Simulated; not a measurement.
# Zn: atomic calculation

- system: atomic zinc (Zn) in the configuration [Ar] 3d10 4s2.
- method: scalar-relativistic Kohn-Sham, PBE, spin-polarised, spherical densities, point nucleus (the in-house radial solver)

### Key numbers

- outcome: converged
- total energy: −1796.0188 hartree
- kinetic energy: 1824.6167 hartree
- electron–nucleus energy: −4327.8777 hartree
- Hartree energy: 778.753475 hartree
- exchange–correlation energy: −71.511264 hartree
- radius at density 0.001 e/bohr³: 4.19 bohr
- SCF iterations: 16
- hardware: 1 CPU thread, shared host

### Input
```
Z 30
configuration [Ar] 3d10 4s2
relativity scalar-relativistic
functional pbe,pbe
spin polarised
nucleus point
c 137.035999084
```

Energies in input and log are in hartree, lengths in bohr.

### Output
```
1s      1   1.0000        -350.06446846
2s      1   1.0000         -42.56792495
2p      1   3.0000         -36.89736588
3s      1   1.0000          -4.74920160
3p      1   3.0000          -3.06498518
3d      1   5.0000          -0.37265420
4s      1   1.0000          -0.21971944
1s      2   1.0000        -350.06446846
2s      2   1.0000         -42.56792495
2p      2   3.0000         -36.89736588
3s      2   1.0000          -4.74920160
3p      2   3.0000          -3.06498518
3d      2   5.0000          -0.37265420
4s      2   1.0000          -0.21971944
Etot -1796.018772144205
Ekin 1824.6167489271136
Encl -4327.877732058074
Eh 778.7534749458987
Exc -71.51126395914362
err 2.5830943837766797e-09
it 16
```

### Orbitals

```
orbital  occupation  energy (eV)  ⟨r⟩ (bohr)  outer maximum (bohr)
  1s up           1      −9525.7     0.05031                0.0329
1s down           1      −9525.7     0.05031                0.0329
2s down           1      −1158.3      0.2262                 0.189
  2s up           1      −1158.3      0.2262                 0.189
  2p up           3      −1004.0      0.1983                 0.152
2p down           3      −1004.0      0.1983                 0.152
  3s up           1     −129.232      0.6810                 0.588
3s down           1     −129.232      0.6810                 0.588
  3p up           3      −83.402      0.7133                 0.592
3p down           3      −83.402      0.7133                 0.592
  3d up           5      −10.140      0.9115                 0.566
3d down           5      −10.140      0.9115                 0.566
  4s up           1       −5.979       2.655                  2.09
4s down           1       −5.979       2.655                  2.09
```

### Slater integrals of the outer shells (hartree)

| integral | value |
| --- | --- |
| F0(4s,4s) | 0.3419 |
| F0(4s,3d) | 0.4419 |
| G2(4s,3d) | 0.0479 |
| F0(4s,3p) | 0.4511 |
| G1(4s,3p) | 0.0211 |
| F0(4s,3s) | 0.4523 |
| G0(4s,3s) | 0.0151 |
| F0(3d,3d) | 1.0390 |
| F2(3d,3d) | 0.4678 |
| F4(3d,3d) | 0.2887 |
| F0(3d,3p) | 1.1397 |
| F2(3d,3p) | 0.5285 |
| G1(3d,3p) | 0.6522 |
| G3(3d,3p) | 0.3938 |
| F0(3d,3s) | 1.1617 |
| G2(3d,3s) | 0.4924 |
| F0(3p,3p) | 1.2686 |
| F2(3p,3p) | 0.6321 |
| F0(3p,3s) | 1.2948 |
| G1(3p,3s) | 0.8556 |

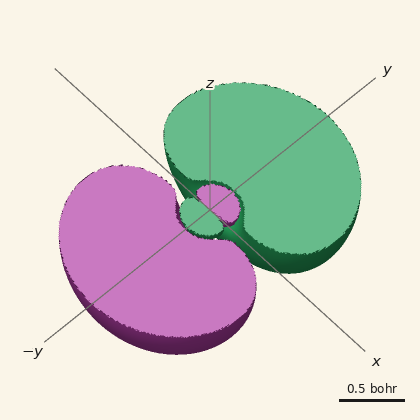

*One occupied orbital is shown. The surface of constant |ψ| that holds about 90 % of the electron is drawn, green where ψ is positive and pink where it is negative, with the half in front of the xy plane cut away and the cut face painted. The radial function comes from the spherical calculation and is multiplied by a real spherical harmonic; the overall sign is chosen so that the largest lobe of P(r) is positive; at the scalar-relativistic level it is the large component.*

It is 3p(y). It has the nodal plane xz and 1 radial node, at r = 0.249 bohr. The outermost maximum of P² lies at 0.592 bohr, ⟨r⟩ = 0.713 bohr, 90 % of the charge lies within 1.10 bohr, and the eigenvalue is −83.4 eV, with 6 electrons in the shell.

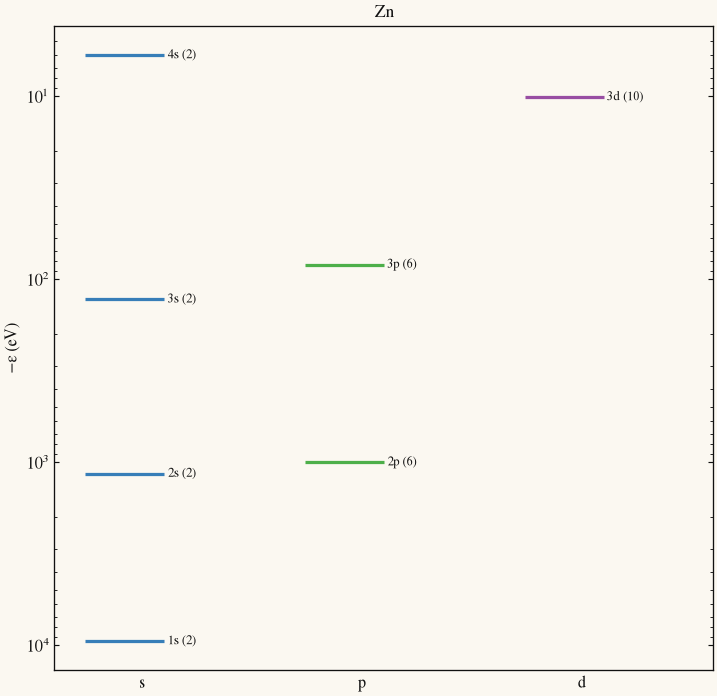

*All occupied levels, on a logarithmic scale of binding energy, are drawn by angular momentum (occupations in brackets).*

The highest occupied level is 4s at −5.98 eV. The highest 6 occupied levels, from the top down, are 4s (−5.98 eV), 3d (−10.1 eV), 3p (−83.4 eV), 3s (−129.2 eV), 2p (−1004 eV), 2s (−1158 eV).

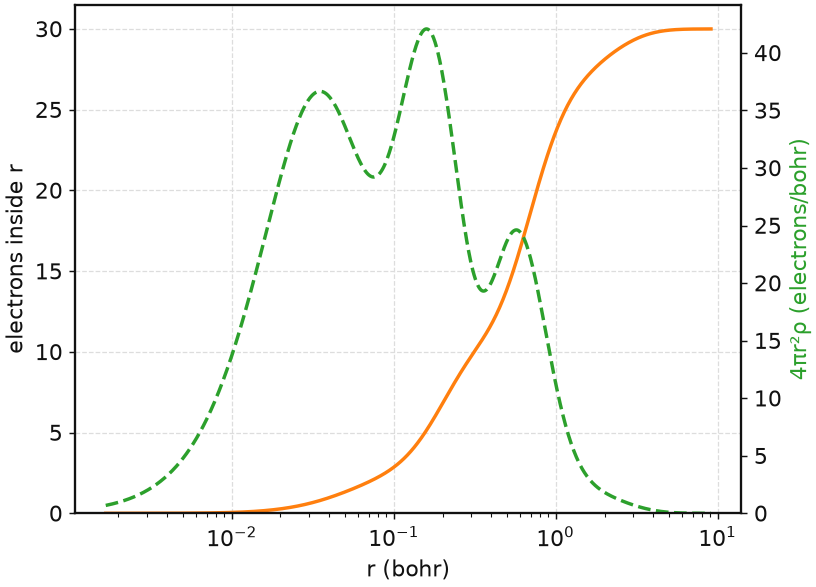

*The number of electrons inside radius r (solid) and the radial density 4πr²ρ (dashed).*

The count levels off at 30 electrons. Half of them lie within 0.546 bohr, 90 % within 1.54 bohr and 99 % within 3.80 bohr. The radial density has minima at 0.0753 and 0.358 bohr, where the count stands at 2.1 and 10.9; these part the shells that the density resolves.

Timing: the run behind this needed 0.17 s on one thread (processor not recorded).
